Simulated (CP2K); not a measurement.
**KI (Potassium Iodide): PM6**

Aim: the vertical singlet–triplet gap of KI (Potassium Iodide) at PM6, from 2 runs. 

The results are computed with CP2K 2026.2.

16 further runs of the same task are left out: 12 that didn't finish, 4 set aside as unsound or not needed.

## Step 1: The structure to begin with

KI: 2 atoms, total charge 0, spin state singlet. As SMILES, `[K][I]`. The bond length is the measured one.

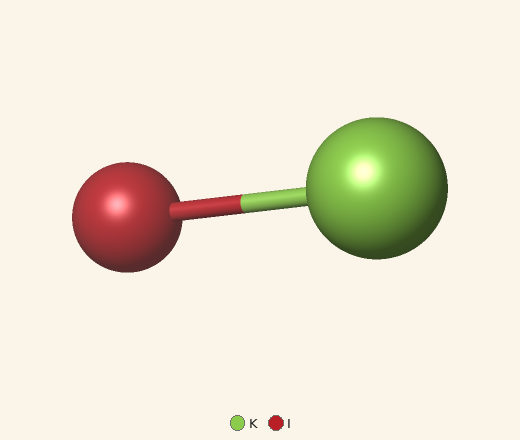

The structure, seen from a chosen angle (potassium green, iodine red).

## Step 2: The energy at PM6

calc.inp

```
&GLOBAL
  PROJECT calc
  RUN_TYPE ENERGY
  PRINT_LEVEL MEDIUM
&END GLOBAL

&FORCE_EVAL
  METHOD QS
  &DFT
    CHARGE 0
    MULTIPLICITY 1
    &QS
      METHOD PM6
      EPS_DEFAULT 1.0E-10
      &SE
        &COULOMB
          CUTOFF [angstrom] 50
          RC_RANGE [angstrom] 0
        &END COULOMB
        &EXCHANGE
          CUTOFF [angstrom] 50
          RC_RANGE [angstrom] 0
        &END EXCHANGE
      &END SE
    &END QS
    &POISSON
      PERIODIC NONE
      POISSON_SOLVER ANALYTIC
    &END POISSON
    &SCF
      SCF_GUESS ATOMIC
      EPS_SCF 1.0E-06
      MAX_SCF 80
      ADDED_MOS 2
      &DIAGONALIZATION
        ALGORITHM STANDARD
      &END DIAGONALIZATION
      &MIXING
        METHOD DIRECT_P_MIXING
        ALPHA 0.4
      &END MIXING
    &END SCF
    &PRINT
      &MOMENTS
        PERIODIC F
        REFERENCE COM
        MAX_MOMENT 1
      &END MOMENTS
      &MO ON
        ENERGIES T
        OCCUPATION_NUMBERS T
        NDIGITS 6
        &EACH
          QS_SCF 0
        &END EACH
        ADD_LAST NUMERIC
      &END MO
      &HIRSHFELD OFF
      &END HIRSHFELD
    &END PRINT
  &END DFT
  &SUBSYS
    &CELL
      ABC [angstrom] 10 10 13
      PERIODIC NONE
    &END CELL
    &COORD
      SCALED T
      K    0.50000000   0.50000000   0.38277523
      I    0.50000000   0.50000000   0.61722477
    &END COORD
  &END SUBSYS
&END FORCE_EVAL
```

Command:

```
OMP_NUM_THREADS=1 cp2k.psmp calc.inp > calc.out
```

Output:

```text
CP2K| version string:                                       CP2K version 2026.2
[...]
 GLOBAL| Method name                                                        CP2K
[...]
 GLOBAL| Run type                                                         ENERGY
[...]
                             - Atoms:                                          2
[...]
                             - Spherical basis functions:                     13
[...]
 Number of electrons:                                                          8
[...]
     1 P_Mix/Diag. 0.40E+00    0.0     0.24927820        -8.7814149467 -8.78E+00
[...]
    19 DIIS/Diag.  0.13E-06    0.0     0.00000009        -9.3793653489 -8.33E-13
  *** SCF run converged in    19 steps ***
  Core-core repulsion energy [eV]:                             24.47284195152952
  Core Hamiltonian energy [eV]:                              -448.04611486289377
  Two-electron integral energy [eV]:                          336.69552414541226
  Electronic energy [eV]:                                    -279.69835279018770
  Total energy [eV]:                                         -255.22551083865815
  Atomic reference energy [eV]:                               253.96522379942158
  Heat of formation [kcal/mol]:                               -29.06291185288647
[...]
 SE_DIPOLE| Moment [Debye]          0.00000000       0.00000000      10.60003916
 SE_DIPOLE| Derivative [a.u.]       0.00000000       0.00000000       0.00000000
 ENERGY| Total FORCE_EVAL ( QS ) energy [hartree]             -9.379365348858002
[...]
```

It took 0.26 s on 1 thread of Arm Neoverse V1, shared host.

## Step 3: The triplet

job.inp

```
&GLOBAL
  PROJECT_NAME job
  RUN_TYPE ENERGY
  PRINT_LEVEL MEDIUM
&END GLOBAL

&FORCE_EVAL
  METHOD Quickstep
  &DFT
    MULTIPLICITY 3
    SPIN_POLARIZED T
    ! Quickstep
    &QS
      METHOD PM6
      EPS_DEFAULT 1.0E-10
      &SE
        &COULOMB
          CUTOFF [angstrom] 50
          RC_RANGE [angstrom] 0
        &END COULOMB
        &EXCHANGE
          CUTOFF [angstrom] 50
          RC_RANGE [angstrom] 0
        &END EXCHANGE
      &END SE
    &END QS
    ! isolated system
    &POISSON
      PERIODIC NONE
      POISSON_SOLVER ANALYTIC
    &END POISSON
    ! self-consistent field
    &SCF
      SCF_GUESS ATOMIC
      EPS_SCF 1.0E-06
      MAX_SCF 80
      ADDED_MOS 2
      &DIAGONALIZATION
        ALGORITHM STANDARD
      &END DIAGONALIZATION
      &MIXING
        METHOD DIRECT_P_MIXING
        ALPHA 0.4
      &END MIXING
    &END SCF
    ! extra output
    &PRINT
      &MOMENTS
        PERIODIC F
        REFERENCE COM
        MAX_MOMENT 1
      &END MOMENTS
      &MO ON
        ENERGIES T
        OCCUPATION_NUMBERS T
        NDIGITS 6
        &EACH
          QS_SCF 0
        &END EACH
        ADD_LAST NUMERIC
      &END MO
      &HIRSHFELD OFF
      &END HIRSHFELD
    &END PRINT
  &END DFT
  &SUBSYS
    ! box in angstrom
    &CELL
      ABC 10 10 13
      PERIODIC NONE
    &END CELL
    &COORD
      SCALED T
      K    0.50000000   0.50000000   0.38277523
      I    0.50000000   0.50000000   0.61722477
    &END COORD
  &END SUBSYS
&END FORCE_EVAL
```

Command:

```
OMP_NUM_THREADS=1 cp2k.psmp -i job.inp -o job.out
```

Output:

```text
CP2K| version string:                                       CP2K version 2026.2
[...]
 GLOBAL| Method name                                                        CP2K
[...]
 GLOBAL| Run type                                                         ENERGY
[...]
                             - Atoms:                                          2
[...]
                             - Spherical basis functions:                     13
[...]
 Number of electrons:                                                          5
[...]
     1 P_Mix/Diag. 0.40E+00    0.0     0.87498636        -8.7814149467 -8.78E+00
[...]
    20 DIIS/Diag.  0.33E-07    0.0     0.00000028        -9.2594684403 -1.31E-13
  *** SCF run converged in    20 steps ***
  Core-core repulsion energy [eV]:                             24.47284195152952
  Core Hamiltonian energy [eV]:                              -403.56499165479960
  Two-electron integral energy [eV]:                          254.25839933340799
  Electronic energy [eV]:                                    -276.43579198809562
  Total energy [eV]:                                         -251.96295003656610
  Atomic reference energy [eV]:                               253.96522379942158
  Heat of formation [kcal/mol]:                                46.17353353920567
[...]
 SE_DIPOLE| Moment [Debye]          0.00000000      -0.00000000      -1.35671918
 SE_DIPOLE| Derivative [a.u.]       0.00000000       0.00000000       0.00000000
 ENERGY| Total FORCE_EVAL ( QS ) energy [hartree]             -9.259468440296111
[...]
```

Wall time 0.28 s (1 thread of Arm Neoverse V1, shared host).

## Step 4: What came out

At PM6:

| quantity | value |
| --- | --- |
| singlet: total energy | -9.37937 Eh |
| singlet: dipole moment | 10.60 D |
| singlet: HOMO energy | -7.33 eV |
| singlet: LUMO energy | -0.06 eV |
| singlet: HOMO–LUMO gap | 7.26 eV |
| singlet: heat of formation | -29.1 kcal/mol |
| triplet: total energy | -9.25947 Eh |
| triplet: dipole moment | 1.36 D |
| triplet: HOMO energy (highest over α and β) | -3.73 eV |
| triplet: LUMO energy (lowest over α and β) | -3.29 eV |
| triplet: heat of formation | 46.2 kcal/mol |
| vertical energy of the triplet above the singlet | 3.263 eV |

In words: At this shape the triplet lies 3.26 eV (315 kJ/mol) above the singlet.
